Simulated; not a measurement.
# What SrSe4S (built on the sites of a database entry of SrSO4) distorts into, part 2 of 3

Which phase does SrSe4S (built on the sites of a database entry of SrSO4) fall into along its unstable mode, and how much energy does it gain?

DFT PBE, scalar-relativistic, plane waves, norm-conserving pseudopotentials.

So far. Step 4 (The mode frozen in, largest atomic shift 0.6 Å): The run ends at a pressure of -3.09 GPa, with forces up to 0.57 eV/Å. Step 5 (Energy along the mode, all amplitudes (two of the runs …): The lowest of the steps tried is the last one, at 0.6 Å, 195 meV/atom below the parent; the bottom of the well need not coincide with a step.

The structure was built from a prototype and need not be the compound's stable phase.

**6. Relaxing from the distorted cell**

Starting from the lowest point found, all atoms and the cell are let go, so that strain and other modes of the same symmetry can join in.

Input file input.yaml:

```yaml
crystal:
  lattice:
    - [0.0, 4.7595965469, 4.7595965469]
    - [4.7595965469, 0.0, 4.7595965469]
    - [4.7595965469, 4.7595965469, 0.0]
  atoms:
    - { symbol: Sr, position: [0.5, 0.5, 0.5] }
    - { symbol: S, position: [0.0, 0.0, 0.0] }
    - { symbol: Se, position: [0.8628027836, 0.9519414458, 0.7736641215] }
    - { symbol: Se, position: [0.4115916491, 0.7736641215, 0.9519414458] }
    - { symbol: Se, position: [0.9519414458, 0.4115916491, 0.8628027836] }
    - { symbol: Se, position: [0.7736641215, 0.8628027836, 0.4115916491] }
kpoints:
  mp_grid: { grid: [8, 8, 8] }
hamiltonian:
  xc: pbe
  pseudopotentials: { kind: nc }
scf:
  occupations: { method: methfessel_paxton, width: 0.2 }
output:
  forces: true
  stress: true
  eigenvalues: true
relax:
  adjacent_minimum: "off"
  f_tol: 0.002
  max_steps: 120
  cell: { stress_tol: 0.03 }
```

On the command line:

```bash
> dft run input.yaml --threads 8 --pin off --max-ram 14336MiB --backend cpu --events-out ev --progress --plain --runs-dir out
```

Numbers of over 12 decimals in the logs are rounded to 6 here.

What it wrote:

```text
[...]
Crystal: 6 atoms, lattice volume = 215.646 Å³
Basis set: ecut = 1170.089609 eV, 19603 PW (Γ), exchange–correlation on 160×160×160 points (8 copies of the dense FFT grid, shifted against one another)
Bands: 48, of which v1, the nominal top of the filled ones, is band 40 counted from 1 (39 counted from 0)
Symmetry: 4 space group operations
[...]
k-points: 78 of 512 (time reversal used)
[...]
SCF iter   1: F=—  HF=-14431.358019 eV  |F-HF|=—  |Δ(HF+E_count)|=         —  Δρ=4.01e-2  dr2=8.82e0  ethr=3.10e-3  ⟨swp⟩=9.2  Hψ=17863  notcnv=0
[...]
SCF iter  10: F=-14428.719500 eV  HF=-14428.719500 eV  |F-HF|=5.03e-8  |Δ(HF+E_count)|=   6.73e-7  S|Δr|=    0.00e0  Δρ=2.97e-6  dr2=2.46e-8  ethr=1.25e-10  ⟨swp⟩=18.7  Hψ=22577  notcnv=0
SCF 1 converged in 10 iterations: F = -14428.719500 eV  dr2 = 2.46e-8
relax step   1: F+E_penalty+E_count = -14428.71949983 eV  Δ(F+E_penalty+E_count) = +0.000e0 eV  max|allowed force component| = 4.412e-1 eV/Å  Δτ_max = 0.0000 Å  P = -3.093 GPa  Ω = 215.646 Å³  (10 SCF iters, dr2 threshold 1.00e-7 eV, accepted)
Crystal: 6 atoms, lattice volume = 198.134 Å³
Basis set: ecut = 1170.089609 eV, 17957 PW (Γ), exchange–correlation on 160×160×160 points (8 copies of the dense FFT grid, shifted against one another)
[...]
iter 1 solved again at ethr=4.77e-4 eV; its pass at ethr=3.10e-3 eV (dr2=3.82e-1 eV) is discarded
[...]
SCF iter   8: F=-14429.474301 eV  HF=-14429.474300 eV  |F-HF|=1.37e-7  |Δ(HF+E_count)|=   8.01e-7  S|Δr|=    0.00e0  Δρ=5.46e-6  dr2=8.27e-8  ethr=7.50e-10  ⟨swp⟩=12.0  Hψ=19310  notcnv=0
SCF 2 converged in 8 iterations: F = -14429.474301 eV  dr2 = 8.27e-8
relax step   2: F+E_penalty+E_count = -14429.47430053 eV  Δ(F+E_penalty+E_count) = -7.548e-1 eV  max|allowed force component| = 3.954e-1 eV/Å  Δτ_max = 0.1953 Å  P = -1.958 GPa  Ω = 198.134 Å³  energy of the carried Pulay correction = +6.440e-4 eV  (8 SCF iters, dr2 threshold 6.00e-7 eV, accepted)
Crystal: 6 atoms, lattice volume = 184.851 Å³
Basis set: ecut = 1170.089609 eV, 16821 PW (Γ), exchange–correlation on 160×160×160 points (8 copies of the dense FFT grid, shifted against one another)
[...]
SCF iter   7: F=-14429.929851 eV  HF=-14429.929850 eV  |F-HF|=8.54e-7  |Δ(HF+E_count)|=   5.57e-6  S|Δr|=    0.00e0  Δρ=1.19e-5  dr2=4.46e-7  ethr=7.50e-10  ⟨swp⟩=9.9  Hψ=21910  notcnv=0
SCF 3 converged in 7 iterations: F = -14429.929851 eV  dr2 = 4.46e-7
relax step   3: F+E_penalty+E_count = -14429.92985073 eV  Δ(F+E_penalty+E_count) = -4.556e-1 eV  max|allowed force component| = 2.884e-1 eV/Å  Δτ_max = 0.1487 Å  P = -0.659 GPa  Ω = 184.851 Å³  energy of the carried Pulay correction = +1.170e-3 eV  (7 SCF iters, dr2 threshold 6.00e-7 eV, accepted)
[...]
relax step   4: F+E_penalty+E_count = -14430.10770187 eV  Δ(F+E_penalty+E_count) = -1.779e-1 eV  max|allowed force component| = 1.529e-1 eV/Å  Δτ_max = 0.0965 Å  P = +0.854 GPa  Ω = 173.700 Å³  energy of the carried Pulay correction = +1.640e-3 eV  (7 SCF iters, dr2 threshold 6.00e-7 eV, accepted)
[...]
relax step   5: F+E_penalty+E_count = -14430.14506514 eV  Δ(F+E_penalty+E_count) = -3.736e-2 eV  max|allowed force component| = 1.878e-1 eV/Å  Δτ_max = 0.0333 Å  P = +0.831 GPa  Ω = 173.594 Å³  energy of the carried Pulay correction = +1.644e-3 eV  (6 SCF iters, dr2 threshold 6.00e-7 eV, accepted)
[...]
relax step   6: F+E_penalty+E_count = -14430.17804018 eV  Δ(F+E_penalty+E_count) = -3.298e-2 eV  max|allowed force component| = 1.418e-1 eV/Å  Δτ_max = 0.0334 Å  P = +0.478 GPa  Ω = 174.459 Å³  energy of the carried Pulay correction = +1.607e-3 eV  (6 SCF iters, dr2 threshold 6.00e-7 eV, accepted)
[...]
relax step   7: F+E_penalty+E_count = -14430.19728826 eV  Δ(F+E_penalty+E_count) = -1.925e-2 eV  max|allowed force component| = 5.863e-2 eV/Å  Δτ_max = 0.0680 Å  P = +0.390 GPa  Ω = 176.762 Å³  energy of the carried Pulay correction = +1.508e-3 eV  (7 SCF iters, dr2 threshold 6.00e-7 eV, accepted)
[...]
relax step   8: F+E_penalty+E_count = -14430.19785261 eV  Δ(F+E_penalty+E_count) = -5.643e-4 eV  max|allowed force component| = 4.141e-2 eV/Å  Δτ_max = 0.0209 Å  P = -0.393 GPa  Ω = 178.996 Å³  energy of the carried Pulay correction = +1.413e-3 eV  (6 SCF iters, dr2 threshold 4.34e-7 eV, accepted)
[...]
relax step   9: F+E_penalty+E_count = -14430.20033304 eV  Δ(F+E_penalty+E_count) = -2.480e-3 eV  max|allowed force component| = 1.216e-3 eV/Å  Δτ_max = 0.0066 Å  P = -0.006 GPa  Ω = 177.613 Å³  energy of the carried Pulay correction = +1.472e-3 eV  (5 SCF iters, dr2 threshold 4.75e-7 eV, accepted)
Basis set: ecut = 1170.089609 eV, 16085 PW (Γ), exchange–correlation on 160×144×144 points (8 copies of the dense FFT grid, shifted against one another)
[...]
SCF iter   1: F=—  HF=-14430.199450 eV  |F-HF|=—  |Δ(HF+E_count)|=         —  Δρ=7.15e-5  dr2=5.03e-7  ethr=8.40e-7  ⟨swp⟩=5.0  Hψ=31025  notcnv=0
eigensolver tolerance schedule: the retry pair's looser diagonalisation over-reported the residual by 1335.29 of it (diagonalisation noise at 0.57 of the residual, at the tolerance the schedule requests for it); recorded, not acted on — ethr = c·dr2/N_el stays at c = 1.0e-1
[...]
SCF iter   2: F=—  HF=-14430.199411 eV  |F-HF|=—  |Δ(HF+E_count)|=   3.90e-5  S|Δr|=    0.00e0  Δρ=3.65e-5  dr2=1.86e-7  ethr=6.28e-10  ⟨swp⟩=3.6  Hψ=8604  notcnv=0
[...]
SCF iter   7: F=-14430.199414 eV  HF=-14430.199414 eV  |F-HF|=2.91e-11  |Δ(HF+E_count)|=  1.98e-10  S|Δr|=    0.00e0  Δρ=4.83e-8  dr2=5.89e-12  ethr=1.00e-12  ⟨swp⟩=9.4  Hψ=21280  notcnv=0
SCF 10 converged in 7 iterations: F = -14430.199414 eV  dr2 = 5.89e-12
relax step  10: F+E_penalty+E_count = -14430.19941407 eV  Δ(F+E_penalty+E_count) = +9.190e-4 eV  max|allowed force component| = 1.320e-3 eV/Å  Δτ_max = 0.0000 Å  P = -0.006 GPa  Ω = 177.613 Å³  stress off target by 9.98e-3 GPa  SCF on the basis re-selected at this cell (its energy is not comparable with the rows above)  (7 SCF iters)
basis re-selected at this cell: Δ(F+E_penalty+E_count) = +9.190e-4 eV, ΔP = -0.000 GPa vs the last step (what re-selecting the basis moved, of the pressure what is left beyond the Pulay correction that the steps carried, after the strain that the cell walked since its last selection, with what the two solves' SCF thresholds leave and, on support functions, any second-order correction that the steps lacked; it is no measure of the basis error at this ecutwfc). The dense FFT grid was sized anew with the basis: this SCF ran on 80×72×72 points, the steps before it on 80×80×80, so part of this shift can come from that change (see relax.cell in the input reference). [rest of the remark cut]
SCF converged after 7 iterations
[...]
Free energy (F): -14430.199414 eV
[...]
Internal energy: -14430.199418 eV  (E = F + TS)
E sigma→0 (E₀):  -14430.199415 eV
Entropy (-TS):   0.000004 eV (0.001 meV/atom)
Fermi energy:    6.618640 eV
[...]
--- Forces (eV/Å), atoms counted from 1 ---
  atom   1  Sr    -0.00000000    -0.00000000     0.00000000
  atom   2  S      0.00000000     0.00000000    -0.00000000
  atom   3  Se     0.00067878    -0.00118213    -0.00131997
  atom   4  Se     0.00067878     0.00118213     0.00131997
  atom   5  Se    -0.00067878    -0.00131997     0.00118213
  atom   6  Se    -0.00067878     0.00131997    -0.00118213
  max |Σ_I F_I| component: 1.87e-16 eV/Å
--- Stress (GPa, compression-positive) ---
       -0.009977      -0.000000       0.000000
       -0.000000      -0.003808       0.000000
        0.000000      -0.000000      -0.003808
  P = ⅓ Tr σ = -0.0059 GPa (-0.059 kbar)
--- Band table (eV; the first three rows and the last of 78) ---
  k-point 0: bands = [... 36 lower, 4.9570, 5.1181, 5.9572, 5.9572, 7.5168, 8.5625, 8.5625, 8.6558, ... 4 higher]
  k-point 1: bands = [... 36 lower, 4.9622, 5.1655, 5.8105, 5.8750, 7.6448, 8.4636, 8.5468, 8.7593, ... 4 higher]
  k-point 2: bands = [... 36 lower, 4.9431, 5.1763, 5.5792, 5.8087, 7.7007, 8.4274, 8.6244, 8.8595, ... 4 higher]
  k-point 77: bands = [... 36 lower, 5.0029, 5.2735, 5.4816, 5.6847, 7.1805, 8.4160, 8.4894, 8.9577, ... 4 higher]
--- Relaxed structure (9 steps of the walk, 9 accepted, 1 SCFs on fresh bases) ---
  F+E_penalty+E_count = -14430.19941407 eV   max|allowed force component| = 1.320e-3 eV/Å   (the final SCF, on the basis selected at the relaxed cell)
  cell:  # Å, volume = 177.6129 Å³
    - [0, 4.801784, 4.801784]
    - [3.851583, 0, 4.801784]
    - [3.851583, 4.801784, 0]
  atoms:
    - { symbol: Sr, position: [0.5, 0.500000, 0.5] }
    - { symbol: S, position: [-3.872478843665483e-19, -2.353859689286921e-19, 3.113169266476233e-19] }
    - { symbol: Se, position: [0.905266, 0.950292, 0.704166] }
    - { symbol: Se, position: [0.440276, 0.704166, 0.950292] }
    - { symbol: Se, position: [0.950292, 0.440276, 0.905266] }
    - { symbol: Se, position: [0.704166, 0.905266, 0.440276] }
```

The job ended after 1.9 min (8 threads of AMD EPYC 9R45 (Zen 5), shared host; peak memory 3.4 GiB).

The steps of the relaxation:

| step | energy less that of the first step (eV) | largest force component (eV/Å) | pressure (GPa) | volume (Å³) |
| --- | --- | --- | --- | --- |
| 1 | 0.0000 | 0.4412 | -3.09 | 215.65 |
| 2 | -0.7548 | 0.3954 | -1.96 | 198.13 |
| 3 | -1.2104 | 0.2884 | -0.66 | 184.85 |
| 4 | -1.3882 | 0.1529 | 0.85 | 173.70 |
| 5 | -1.4256 | 0.1878 | 0.83 | 173.59 |
| 6 | -1.4585 | 0.1418 | 0.48 | 174.46 |
| 7 | -1.4778 | 0.0586 | 0.39 | 176.76 |
| 8 | -1.4784 | 0.0414 | -0.39 | 179.00 |
| 9 | -1.4808 | 0.0012 | -0.01 | 177.61 |
| 10* | -1.4799 | 0.0013 | -0.01 | 177.61 |

Relaxation steps marked * repeat the geometry before them on a plane-wave basis chosen anew for their cell, so energy and pressure can jump there.

The run keeps the 4 symmetry operations that it works with, so distortions that break them were not tested.

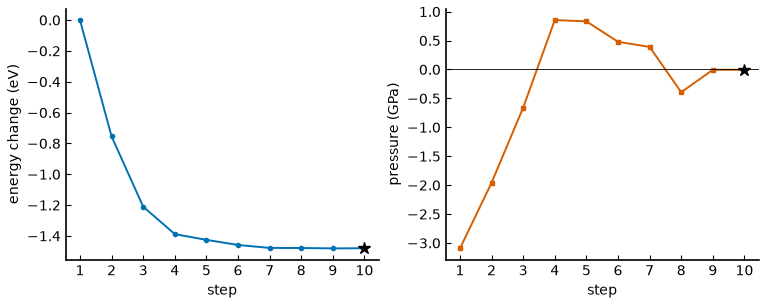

Energy and pressure along the relaxation. Stars mark steps on a basis chosen anew.

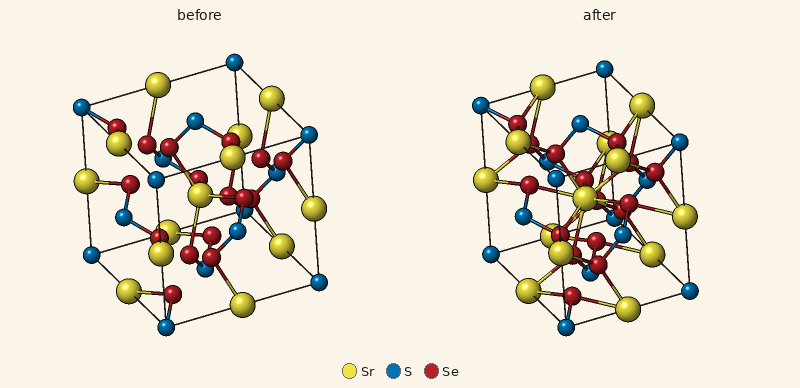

The structure before and after the relaxation, drawn at the same scale. Bonds to atoms that aren't drawn are left out.

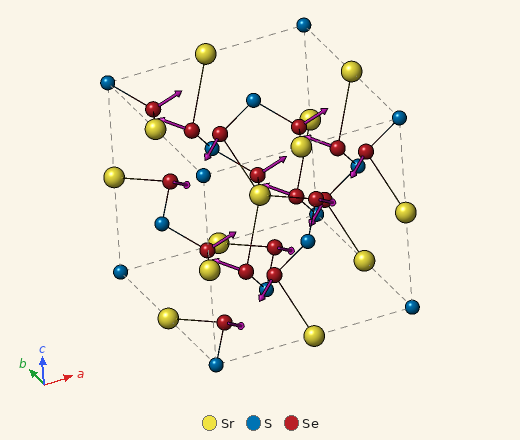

Displacements in the relaxation, exaggerated, measured against the changing cell; the longest in the cell stands for 0.36 Å. Bonds to atoms that aren't drawn are left out. Some periodic images of atoms are drawn too.

| cell as run | before | after | change |
| --- | --- | --- | --- |
| a (Å) | 6.731 | 6.791 | +0.9 % |
| b (Å) | 6.731 | 6.156 | -8.5 % |
| c (Å) | 6.731 | 6.156 | -8.5 % |
| α (°) | 60.00 | 66.95 | +11.6 % |
| β (°) | 60.00 | 56.52 | -5.8 % |
| γ (°) | 60.00 | 56.52 | -5.8 % |
| volume (Å³/atom) | 35.94 | 29.60 | -17.6 % |

The atoms that moved most (Å, as changes of fractional coordinates times the final cell):

| atom | dx | dy | dz | length |
| --- | --- | --- | --- | --- |
| Se3 | -0.274 | -0.130 | 0.196 | 0.361 |
| Se5 | 0.274 | 0.196 | 0.130 | 0.361 |
| Se4 | -0.274 | 0.130 | -0.196 | 0.361 |
| Se6 | 0.274 | -0.196 | -0.130 | 0.361 |

This step gave:

```yaml
pressure: -0.005864 GPa
volume_per_atom: 29.60 Å³
gap_on_the_k_mesh: 1.165 eV
```

The distorted start has space group I-4; the relaxation ends in I-4.

**7. The new phase in its own primitive cell**

The relaxed structure is symmetrised, reduced to its primitive cell and relaxed tightly, as its phonons need.

Input file input.yaml:

```yaml
crystal:
  lattice:
    - [-3.3953741381, 3.3953741381, 3.8515831918]
    - [3.3953741381, -3.3953741381, 3.8515831918]
    - [3.3953741381, 3.3953741381, -3.8515831918]
  atoms:
    - { symbol: Sr, position: [0.5, 0.5, 0.0] }
    - { symbol: S, position: [0.0, 0.0, 0.0] }
    - { symbol: Se, position: [0.7041663237, 0.0947344191, 0.1444419331] }
    - { symbol: Se, position: [0.950292486, 0.5597243905, 0.8555580669] }
    - { symbol: Se, position: [0.9052655809, 0.049707514, 0.6094319046] }
    - { symbol: Se, position: [0.4402756095, 0.2958336763, 0.3905680954] }
kpoints:
  mp_grid: { grid: [6, 6, 6] }
hamiltonian:
  xc: pbe
  pseudopotentials: { kind: nc }
scf:
  occupations: { method: fixed }
output:
  forces: true
  stress: true
  eigenvalues: true
relax:
  adjacent_minimum: "off"
  f_tol: 0.001
  max_steps: 60
  cell: { stress_tol: 0.01 }
```

What it wrote:

```text
[...]
Crystal: 6 atoms, lattice volume = 177.613 Å³
Basis set: ecut = 1170.089609 eV, 16085 PW (Γ), exchange–correlation on 144×144×144 points (8 copies of the dense FFT grid, shifted against one another)
Bands: 48, of which v1, the nominal top of the filled ones, is band 40 counted from 1 (39 counted from 0)
Symmetry: 4 space group operations
[...]
- [-3.395397, 3.395397, 3.850698]
    - [3.395397, -3.395397, 3.850698]
    - [3.395397, 3.395397, -3.850698]
  atoms:
    - { symbol: Sr, position: [0.500000, 0.500000, 0] }
    - { symbol: S, position: [1.9268840819704113e-18, 3.323302345887762e-18, 0] }
    - { symbol: Se, position: [0.704193, 0.094825, 0.144509] }
    - { symbol: Se, position: [0.950316, 0.559685, 0.855491] }
    - { symbol: Se, position: [0.905175, 0.049684, 0.609368] }
    - { symbol: Se, position: [0.440315, 0.295807, 0.390632] }
[key lines of the parts left out:]
SCF converged after 10 iterations
Free energy (F): -14430.199391 eV
Fermi energy:    6.018458 eV
P = ⅓ Tr σ = 0.0014 GPa (0.014 kbar)
```

It took 19 s on 8 threads; peak memory 2.2 GiB.

Little changed from the start: no atom moved by 0.005 Å and no cell edge by 0.1 %.

Numbers from this step:

```
pressure           : 0.001378 GPa
gap on the k-mesh  : 1.222 eV
direct gap on mesh : 1.526 eV
```

The largest force component left is 0.64 meV/Å and the pressure is 0.001 GPa, within the tolerances set. The cell now holds 29.60 Å³/atom.

[end of part 2 of 3]

[Logs are printed without paths, hosts, clocks, repeated set-up lines and the standing remarks that a program may print on its own settings, such as how far it seeks lower states.]

[Hosts, paths, dates, database ids (printed as entryN), source tags and the programs' standing remarks are cut or masked in the printed files.]
